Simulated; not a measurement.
## Band-structure calculation, with input and output: Cd$_{2}$HgTe$_{3}$

- system: Cd$_{2}$HgTe$_{3}$ (I-4m2, 6 atoms in the cell)
- method: DFT PBE, scalar-relativistic, plane waves, PAW, no spin polarisation

The structure was made by a generator, so it may or may not be a known phase.

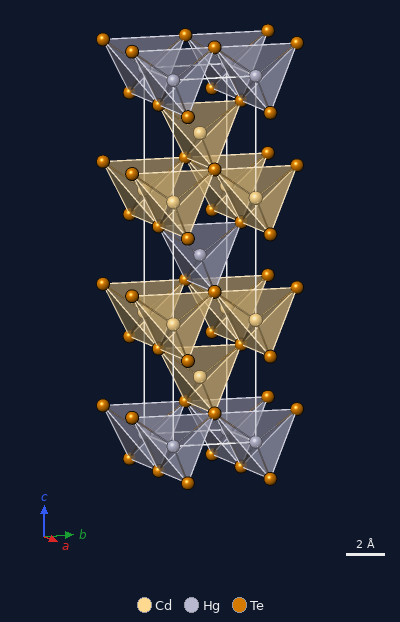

*The structure (polyhedral view of the cell 2 times as large as that of the calculation, set on its symmetry axes, seen slightly off an axis; polyhedra are completed across the faces of the cell). An atom can appear more than once, as a periodic image.*

Input
```yaml
crystal:
  lattice:
    - [-2.3461649535, 2.3461649535, 9.9333702933]
    - [2.3461649535, -2.3461649535, 9.9333702933]
    - [2.3461649535, 2.3461649535, -9.9333702933]
  atoms:
    - { symbol: Cd, position: [0.6668564993, 0.6668564993, 0.0] }
    - { symbol: Cd, position: [0.3331435007, 0.3331435007, 0.0] }
    - { symbol: Hg, position: [0.0, 0.0, 0.0] }
    - { symbol: Te, position: [0.5839494638, 0.0839494638, 0.5] }
    - { symbol: Te, position: [0.25, 0.75, 0.5] }
    - { symbol: Te, position: [0.9160505362, 0.4160505362, 0.5] }
basis:
  ecutwfc: 420
kpoints:
  mp_grid: { grid: [12, 12, 12] }
  band_path:
    path:
      - [[0.0, 0.0, 0.0], [0.0, 0.0, 0.5], [0.25, 0.25, 0.25], [0.0, 0.5, 0.0], [0.0, 0.0, 0.0], [0.5, 0.5, -0.5], [0.26394646, 0.73605354, -0.26394646]]
      - [[-0.26394646, 0.26394646, 0.26394646], [0.0, 0.0, 0.0]]
      - [[0.0, 0.0, 0.5], [-0.02789291, 0.02789291, 0.5]]
      - [[0.5, 0.5, -0.02789291], [0.5, 0.5, -0.5]]
    npoints: 14
hamiltonian:
  xc: pbe
scf:
  occupations: { method: gaussian, width: 0.1 }
  n_extra_bands: 15
output:
  forces: true
  stress: true
  eigenvalues: true
  populations: true
  dos: { projected: true, de: 0.02, nscf_kmesh: { grid: [15, 15, 15] } }
  bader: true
  write_density: true
  write_potential: true
  elf: true
  volumetric_format: npy
```

Machine: 1 thread of Intel Xeon @ 2.50GHz (Skylake/Cascade Lake), 189 GiB of memory available, shared host.

Run as:
```bash
dft run input.yaml --threads 1 --pin off --max-ram 2560MiB --backend cpu --events-out ev --progress --plain --runs-dir out
```

The program's output
```
basis.fft_grid_basis auto: the FFT boxes are laid along the combinations [[1, -1, 0], [0, 1, 0], [1, 0, 1]] of the cell's own vectors, 6.636, 10.473 and 4.692 Å long. The dense box has 45×72×32 points. Along the cell's own vectors, as sized, it would have 72×72×72, 3.60 times as many. Of the 8 symmetry operations that the crystal satisfies within crystal.symmetry.tolerance (time reversal apart; of a slab, those that keep its plane) the dense box along the cell's own vectors carries 8, and the one as laid loses 7 of those. basis.fft_grid_basis: typed keeps the cell's own vectors: state it where this run's energies or levels are differenced outside the engine with another run's, or held beside a run that keeps those vectors. Those combinations have planes normal to reciprocal vector 3, as the cell's own vectors have. Each planar average written beside output.write_density, output.write_potential has a row for each plane of the box: 32. The volumetric files lie along those combinations, not along the cell's own vectors: a cube or XSF file states them, and fields.json those of NumPy files.
scf.n_extra_bands = 15 over 54 filled bands (N_el = 108.0): the run solves 69 bands
Engine: dft, x86_64-unknown-linux-gnu
Pseudopotentials: kind: paw
Pseudopotential: Cd, paw, valence charge 20, recommended cutoff 420 eV (normal), Cd.paw
Pseudopotential: Hg, paw, valence charge 20, recommended cutoff 420 eV (normal), Hg.paw
Pseudopotential: Te, paw, valence charge 16, recommended cutoff 420 eV (normal), Te.paw
Functional definition: PBE
  parameter kappa = 0.804
  parameter beta = 0.06672455060314922
  exchange = pbe_x(kappa = kappa, mu = beta*pi^2/3)
  correlation = pbe_c(beta = beta)
Crystal: 6 atoms, lattice volume = 218.713 Å³
Basis set: ecut = 420 eV, 4265 PW (Γ), FFT grids on a1−a2, a2, a1+a3, exchange–correlation on 90×144×64 points (8 copies of the dense FFT grid, shifted against one another)
Bands: 69, of which v1, the nominal top of the filled ones, is band 54 counted from 1 (53 counted from 0)
Symmetry: 8 space group operations
Space group: I-4m2 (ITA 119), of the structure as read, at distance tolerance 6.0e-5 Å
k-points: 163 of 1728 (time reversal used)
Non-local potential: Cd, projectors of the file, l = 0: 3, l = 1: 2, l = 2: 2, l = 3: 1
Non-local potential: Hg, projectors of the file, l = 0: 3, l = 1: 2, l = 2: 2, l = 3: 1
Non-local potential: Te, projectors of the file, l = 0: 2, l = 1: 2, l = 2: 2, l = 3: 2
PAW form: soft (Blöchl's): semilocal exchange-correlation on the pseudo side does not see the compensation charge
PAW one-centre angular grid: Cd, 590 points (default); XC on 64 Gauss nodes
PAW one-centre angular grid: Hg, 590 points (default); XC on 64 Gauss nodes
PAW one-centre angular grid: Te, 590 points (default); XC on 64 Gauss nodes
Initial density: superposition of atomic densities (neutral atoms: chi_scale 0, normalization atom), corrected by the library's trained network
Initial wavefunctions: pseudopotential atomic-orbital guess
Functional: x = pbe(κ = 0.804, μ = 0.2195149727645171), c = pbe(β = 0.06672455060314922)
SCF iter   1: F=—  HF=-51264.411175 eV  |F-HF|=—  |Δ(HF+E_count)|=         —  Δρ=1.23e-3  dr2=8.56e-3  ethr=1.77e-3  ⟨swp⟩=7.4  Hψ=46623  notcnv=0  defer=323
preconditioner: auto → Resta (q_TF=auto, 2.426 Å⁻¹)  ε∞=3.6  [insulator: Δε(μ)=0.305 eV  Ē_g=11.507 eV  σ=0.100 eV  W_gap=0.84  n_scr=50 (ndim 8)  ℏωp=18.5 eV  f_vac=0.207  D(μ)=0.04/eV (n_scr^D=0)  ε∞_Penn≈3.6]
SCF iter   2: F=—  HF=-51264.410870 eV  |F-HF|=—  |Δ(HF+E_count)|=   3.05e-4  Δρ=7.73e-4  dr2=3.03e-3  ethr=7.93e-6  ⟨swp⟩=2.0  Hψ=17440  notcnv=0  defer=418
SCF iter   3: F=—  HF=-51264.410847 eV  |F-HF|=—  |Δ(HF+E_count)|=   2.36e-5  Δρ=3.36e-4  dr2=2.45e-4  ethr=2.81e-6  ⟨swp⟩=2.0  Hψ=14231  notcnv=0  defer=418
SCF iter   4: F=—  HF=-51264.410829 eV  |F-HF|=—  |Δ(HF+E_count)|=   1.79e-5  Δρ=1.15e-4  dr2=4.90e-5  ethr=2.27e-7  ⟨swp⟩=2.2  Hψ=16410  notcnv=0  defer=418
SCF iter   5: F=—  HF=-51264.411054 eV  |F-HF|=—  |Δ(HF+E_count)|=   2.25e-4  Δρ=5.32e-5  dr2=9.27e-6  ethr=4.54e-8  ⟨swp⟩=2.0  Hψ=14102  notcnv=0  defer=418
SCF iter   6: F=—  HF=-51264.411066 eV  |F-HF|=—  |Δ(HF+E_count)|=   1.23e-5  Δρ=1.71e-5  dr2=7.77e-7  ethr=8.58e-9  ⟨swp⟩=2.0  Hψ=18144  notcnv=0  defer=418
SCF iter   7: F=—  HF=-51264.411067 eV  |F-HF|=—  |Δ(HF+E_count)|=   9.32e-7  Δρ=6.48e-6  dr2=1.06e-7  ethr=7.20e-10  ⟨swp⟩=2.0  Hψ=18144  notcnv=0  defer=418
SCF iter   8: F=-51264.411067 eV  HF=-51264.411067 eV  |F-HF|=5.97e-10  |Δ(HF+E_count)|=   1.30e-7  Δρ=2.32e-6  dr2=1.60e-8  ethr=9.26e-11  ⟨swp⟩=16.0  Hψ=81850  notcnv=0
SCF 1 converged in 8 iterations: F = -51264.411067 eV  dr2 = 1.60e-8
  greatest PAW one-centre occupation: 1.000 electrons in one spin orbital (limit 2), on the Hg atom at site 2 (counted from 0), in its partial waves of l = 0
NSCF: frozen V_eff on 130 k-points
NSCF: frozen V_eff on 288 k-points
SCF converged after 8 iterations
Free energy (F): -51264.411067 eV
Harris-Foulkes:  -51264.411067 eV  (|F-HF|=5.97e-10)
Internal energy: -51264.410887 eV  (E = F + TS)
E sigma→0 (E₀):  -51264.410977 eV
Entropy (-TS):   -0.000180 eV (-0.030 meV/atom)
Fermi energy:    6.982037 eV
--- Per-component energies (eV) ---
  E_band       = -2438.308272
  E_kinetic    = 2151.770584
  E_local      = -16105.963028  (includes V_loc(G=0)·N_el)
  E_nonlocal   = -791.157781
  E_hartree    = 7992.455260
  E_xc         = -944.722432
  E_vxc        = -1015.160691  (∫ρ·V_xc dr)
  E_paw        = -32098.779824  (= ΣΔE_a)
  E_vpaw       = -2662.712912  (= ΣTr[D̂ρ^β])
  E_aug_tail   = 0.000422  (compensation charges beyond the density's cutoff)
  E_ewald      = -11468.014089
  E_smearing   = -0.000180  (= −TS)
  E_closure    = 0.000000  (closes the sum)
  Σ components = -51264.411067   (vs F -51264.411067, Δ=0.00e0)
--- Forces (eV/Å), atoms counted from 1 ---
  atom   1  Cd    -0.00000000     0.00000000     0.00047370
  atom   2  Cd    -0.00000000    -0.00000000    -0.00047370
  atom   3  Hg    -0.00000000     0.00000000    -0.00000000
  atom   4  Te     0.00000000    -0.00000000     0.00246639
  atom   5  Te     0.00000000     0.00000000     0.00000000
  atom   6  Te     0.00000000     0.00000000    -0.00246639
  max |Σ_I F_I| component: 1.48e-17 eV/Å
--- Stress (GPa, compression-positive) ---
       -0.034202       0.000000      -0.000000
        0.000000      -0.034202      -0.000000
       -0.000000       0.000000      -0.020285
  P = ⅓ Tr σ = -0.0296 GPa (-0.296 kbar)
--- Band table (eV; the first three rows and the last of 163) ---
  k-point 0: bands = ["-107.4626", "-95.2297", "-95.2297", "-56.2918", "-56.2918", "-56.2917", "-56.2917", "-56.2912", "-56.2912", "-55.9218", "-55.9196", "-55.9196", "-29.2769", "-29.2767", "-29.2765", "-29.2765", "-29.2592", "-29.2590", "-29.2516", "-29.2516", "-29.2468", "-29.2468", "-29.1571", "-29.1565", "-29.1565", "-29.1509", "-29.1508", "-4.1710", "-3.7805", "-3.7702", "-1.3013", "-1.3013", "-1.2338", "-1.2338", "-1.2332", "-1.1603", "-1.1425", "-1.1099", "-1.0970", "-0.9645", "0.3417", "0.3417", "0.5019", "0.5483", "0.6685", "3.0280", "3.5980", "5.4016", "5.4016", "5.5116", "5.5116", "6.8649", "6.8697", "6.8697", "6.9299", "9.2367", "9.5237", "9.8989", "10.0234", "11.4265", "11.4265", "11.4274", "13.7954", "14.0433", "14.0450", "14.0918", "14.0918", "14.1319", "14.1319"]
  k-point 1: bands = ["-107.4626", "-95.2297", "-95.2297", "-56.2918", "-56.2918", "-56.2917", "-56.2917", "-56.2912", "-56.2912", "-55.9218", "-55.9196", "-55.9196", "-29.2769", "-29.2767", "-29.2766", "-29.2765", "-29.2592", "-29.2590", "-29.2516", "-29.2516", "-29.2467", "-29.2467", "-29.1570", "-29.1565", "-29.1565", "-29.1509", "-29.1508", "-4.1372", "-3.7714", "-3.7625", "-1.2976", "-1.2890", "-1.2534", "-1.2400", "-1.1940", "-1.1560", "-1.1377", "-1.1119", "-1.1006", "-0.9411", "0.3406", "0.3514", "0.5372", "0.5568", "0.6607", "2.9446", "3.5048", "5.2485", "5.3204", "5.4787", "5.5327", "5.9548", "6.7014", "6.7065", "7.8696", "9.4406", "9.7526", "10.1470", "10.2831", "11.1092", "11.6673", "11.6706", "13.0103", "13.0375", "14.0844", "14.1122", "14.4349", "14.7308", "14.8107"]
  k-point 2: bands = ["-107.4626", "-95.2297", "-95.2297", "-56.2918", "-56.2918", "-56.2917", "-56.2917", "-56.2912", "-56.2912", "-55.9218", "-55.9196", "-55.9196", "-29.2768", "-29.2767", "-29.2766", "-29.2765", "-29.2592", "-29.2591", "-29.2517", "-29.2516", "-29.2467", "-29.2467", "-29.1569", "-29.1566", "-29.1566", "-29.1509", "-29.1509", "-4.0441", "-3.7466", "-3.7416", "-1.2851", "-1.2568", "-1.2546", "-1.2449", "-1.1476", "-1.1356", "-1.1265", "-1.1181", "-1.1104", "-0.8845", "0.3505", "0.3835", "0.5808", "0.6211", "0.6381", "2.7446", "3.2880", "4.8994", "4.9632", "4.9859", "5.5968", "5.7086", "6.3116", "6.3151", "8.7039", "9.7617", "10.1127", "10.5725", "10.9134", "11.0727", "12.1491", "12.1931", "12.2957", "12.3034", "14.0098", "14.0156", "14.1358", "14.8958", "14.8965"]
  k-point 162: bands = ["-107.4626", "-95.2297", "-95.2297", "-56.2918", "-56.2918", "-56.2917", "-56.2917", "-56.2912", "-56.2912", "-55.9218", "-55.9196", "-55.9196", "-29.2769", "-29.2767", "-29.2765", "-29.2765", "-29.2592", "-29.2590", "-29.2516", "-29.2516", "-29.2468", "-29.2468", "-29.1571", "-29.1565", "-29.1565", "-29.1509", "-29.1508", "-4.0906", "-3.9814", "-3.6528", "-1.3006", "-1.3006", "-1.2565", "-1.2347", "-1.2347", "-1.1726", "-1.1345", "-1.1098", "-1.0970", "-0.9270", "0.3426", "0.3426", "0.5375", "0.5766", "0.6685", "2.4977", "4.7173", "5.1047", "5.1047", "5.2425", "6.2045", "6.2045", "6.4078", "6.4078", "8.5165", "9.0234", "9.3625", "9.6008", "10.5213", "10.6034", "12.2844", "12.2844", "12.3061", "12.3061", "14.1370", "14.1503", "15.1283", "15.5760", "15.5760"]
--- Löwdin populations: 6 sites ---
  site symbol       q [e]
     0     Cd     18.8818
     1     Cd     18.8818
     2     Hg     19.0590
     3     Te     16.8142
     4     Te     16.9066
     5     Te     16.8142
  spilling = 0.005947 (of n_electrons = 108.000000)
--- Bader charges: 6 sites ---
  site symbol  charge [e]  shift [e]
     0     Cd      0.5195     0.0005
     1     Cd      0.5195     0.0005
     2     Hg      0.1448     0.0000
     3     Te     -0.3313     0.0003
     4     Te     -0.5212     0.0005
     5     Te     -0.3313     0.0003
  estimated error of the sums over rays = 3.7e-4 e
```

File bader_charges.tsv
```
# site	symbol	x_ang	y_ang	z_ang	partial_charge_e	electrons	volume_ang3	relative_density_drop	shared_charge_e	partial_wave_shift_e
# quadrature_error_electrons = 3.7e-4
0	Cd	0.0000	0.0000	13.2483	0.51947	47.48053	26.65	-	0.51947	0.00050
1	Cd	0.0000	0.0000	6.6185	0.51946	47.48054	26.65	-	0.51946	0.00050
2	Hg	0.0000	0.0000	0.0000	0.14482	79.85518	31.74	-	0.14482	0.00000
3	Te	0.0000	2.3462	1.6678	-0.33129	52.33129	43.58	-	-0.33129	0.00026
4	Te	2.3462	0.0000	4.9667	-0.52117	52.52117	45.92	-	-0.52117	0.00048
5	Te	0.0000	2.3462	8.2656	-0.33129	52.33129	43.58	-	-0.33129	0.00026
```

File populations.tsv
```
# site	symbol	l	j	q
# orbitals = lowdin
# n_electrons = 108.000000
# spilling = 0.005947
0	Cd	0_4S	-	1.996778
0	Cd	0_5S	-	0.900966
0	Cd	1_4P	-	5.999316
0	Cd	2_4D	-	9.984730
1	Cd	0_4S	-	1.996778
1	Cd	0_5S	-	0.900966
1	Cd	1_4P	-	5.999316
1	Cd	2_4D	-	9.984730
2	Hg	0_5S	-	1.992524
2	Hg	0_6S	-	1.100720
2	Hg	1_5P	-	5.999025
2	Hg	2_5D	-	9.966714
3	Te	0_5S	-	1.923943
3	Te	1_5P	-	4.890817
3	Te	2_4D	-	9.999488
4	Te	0_5S	-	1.911182
4	Te	1_5P	-	4.996033
4	Te	2_4D	-	9.999419
5	Te	0_5S	-	1.923943
5	Te	1_5P	-	4.890817
5	Te	2_4D	-	9.999488
```

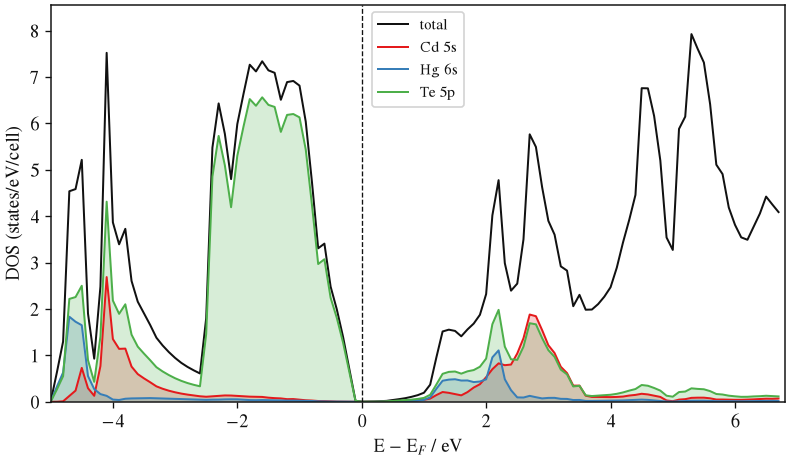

*Density of states (projected on Löwdin-orthogonalised atomic shells), with energies from the Fermi level.*

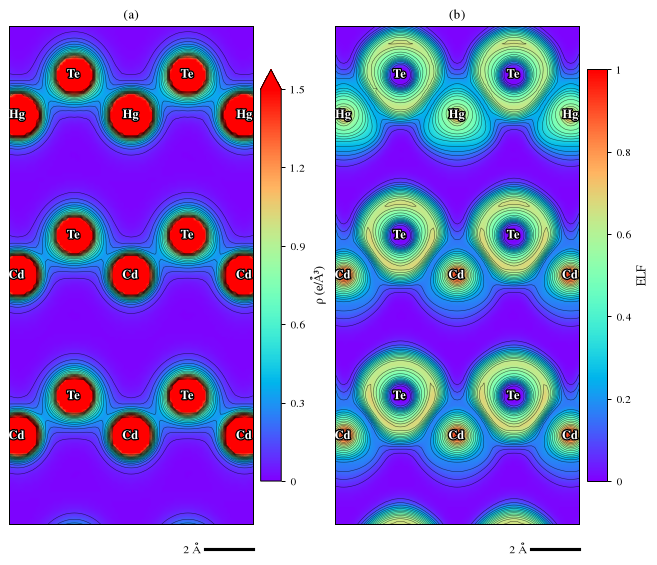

*(a) valence electron density; (b) electron localisation function on the (100) plane of the conventional cell.*

The section cuts through Cd, Hg and Te sites. Cd–Te (2.87 Å): the density is about 0.32 e/Å³ at the midpoint; the ELF peaks at about 0.70 in the valence shell of Te, 1.2 Å from its nucleus, and drops to about 0.15 between the two atoms. Hg–Te (2.88 Å): the density is about 0.34 e/Å³ at the midpoint; the ELF peaks at about 0.60 in the valence shell of Te, 1.2 Å from its nucleus, and drops to about 0.25 between the two atoms. Away from the nuclei the density in this plane falls to 0.005 e/Å³ at its lowest. The strong features right at Cd and Hg lie inside the PAW spheres (semicore, d or f shells) and say nothing about bonding. Core electrons are frozen (PAW), so the fields are smoothed inside the atomic spheres.

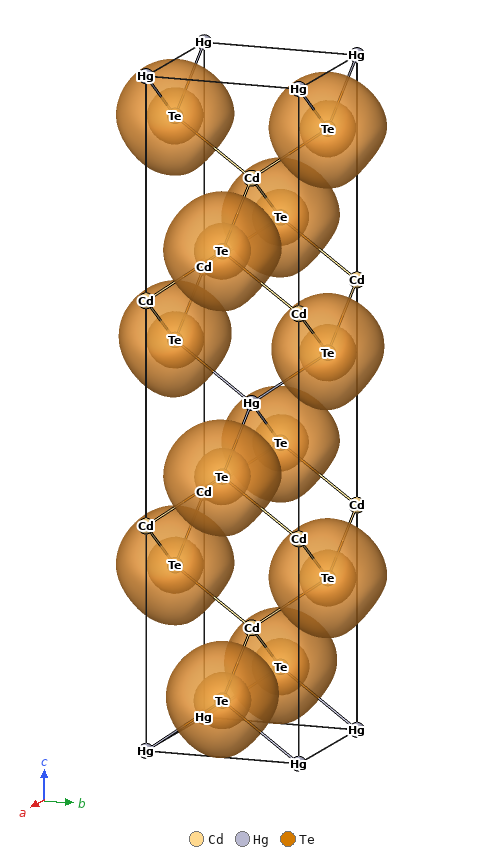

*Isosurface of the ELF at 0.45 (orange), seen slightly off an axis. Only the valence region is drawn (cores and ρ < 0.01 e/Å³ removed). Sticks mark near contacts. The outline is the cell set on symmetry axes.*

Values along the shortest contacts: Cd–Te (2.87 Å): the ELF peaks at about 0.70 in the valence shell of Te, 1.2 Å from its nucleus, and drops to about 0.15 between the two atoms. Hg–Te (2.88 Å): the ELF peaks at about 0.60 in the valence shell of Te, 1.2 Å from its nucleus, and drops to about 0.25 between the two atoms.

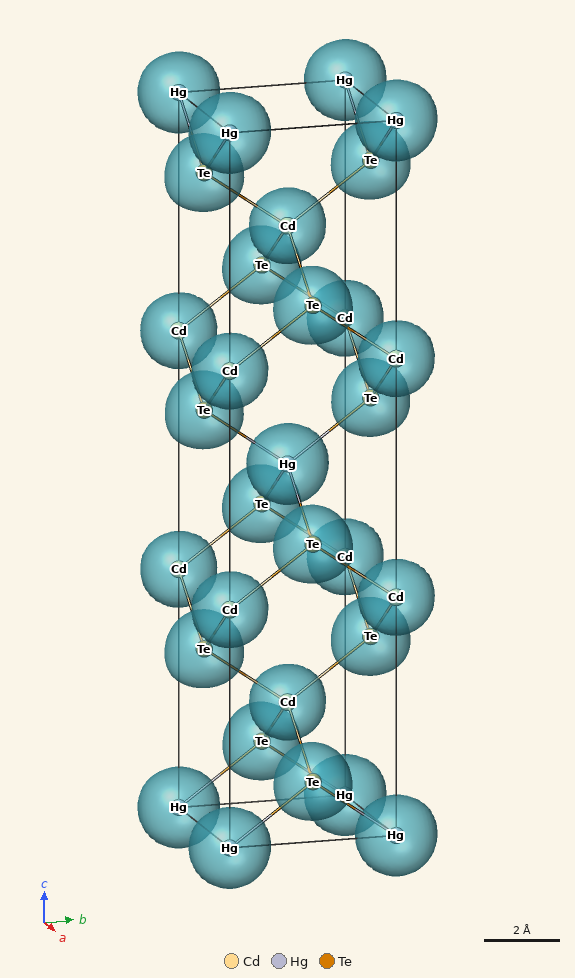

*Isosurface of the valence electron density at 0.5 e/Å³ (cyan), seen slightly off an axis. Sticks mark near contacts. The outline is the cell set on symmetry axes.*

At this value the density breaks into separate islands; it holds about 80 % of the electrons treated as valence (semicore included). It is pinched off along the Cd–Te (2.87 Å) and Hg–Te (2.88 Å) contacts. On the grid the lowest density along these lines, outside the cores, is 0.31 e/Å³ (Cd–Te, 2.87 Å) and 0.33 e/Å³ (Hg–Te, 2.88 Å).

Results in brief

| quantity | value |
| --- | --- |
| outcome | converged |
| space group (tolerance 0.01 Å) | I-4m2 (119) |
| electrons treated | 108 |
| free energy | −51264.4111 eV |
| Fermi energy | 6.982 eV |
| gap on the k-point mesh | 0.06 eV by band count, under the smearing |
| pressure | −0.03 GPa |
| largest force (length of the vector) | 0.002 eV/Å |
| wall time | 23 min |
| peak memory | 2 GiB |

Notes

Spin–orbit coupling is left out, which matters for Hg.
